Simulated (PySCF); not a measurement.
The calculation's input:

```
{"job": {"kind": "uv", "xc": "wB97X-D", "basis": "def2-SVPD", "ip": true}, "charge": 0, "multiplicity": 1}
O     -2.070945     1.104812    -1.125951
B     -2.040561    -0.010567    -0.363384
O     -3.205659    -0.679920    -0.137856
Ge    -0.215868    -0.652143     0.407673
C      1.225977    -0.814219    -0.891870
C      2.191518     0.057881    -0.538358
C      1.980950     0.859871     0.682821
C      0.834996     0.676216     1.369238
H     -2.968245     1.297988    -1.430471
H     -3.098930    -1.459053     0.415354
H     -0.403746    -1.950037     1.235180
H      1.291611    -1.441702    -1.783021
H      3.113183     0.192194    -1.116708
H      2.752525     1.573518     0.994704
H      0.594784     1.228403     2.279768
```

Run with:

```sh
OMP_NUM_THREADS=1 python probes_run.py task.json out
```

Geometry: PBE0-D3(BJ)/def2-SVP.

Theory: wB97X-D/def2-SVPD, SCF density, gas phase (PySCF 2.14.0).

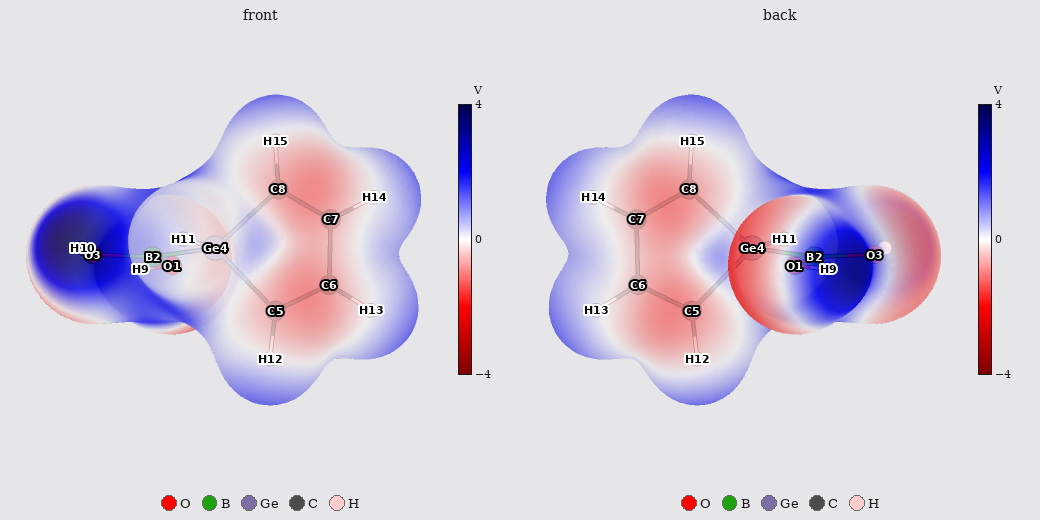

C$_{4}$H$_{7}$BGeO$_{2}$. The electrostatic potential painted on the density surface at 0.004 e/bohr³, seen from the front and from behind; red is negative and blue positive.

> Where is the surface potential most negative and most positive?

The most negative region (about −1.6 V) lies over O1, the most positive (about +3.5 V) over H9 and H10. O1 is a likely acceptor of a hydrogen bond.

> How polar is the molecule by this calculation?

Its dipole moment is 1.27 D.

Timing: the TDDFT wB97X-D/def2-SVPD run behind this (15 atoms in its input) took 2.3 min of wall time on one thread of Arm Neoverse V1, with a peak memory of 1.3 GiB. The host was shared, so the time is rough.
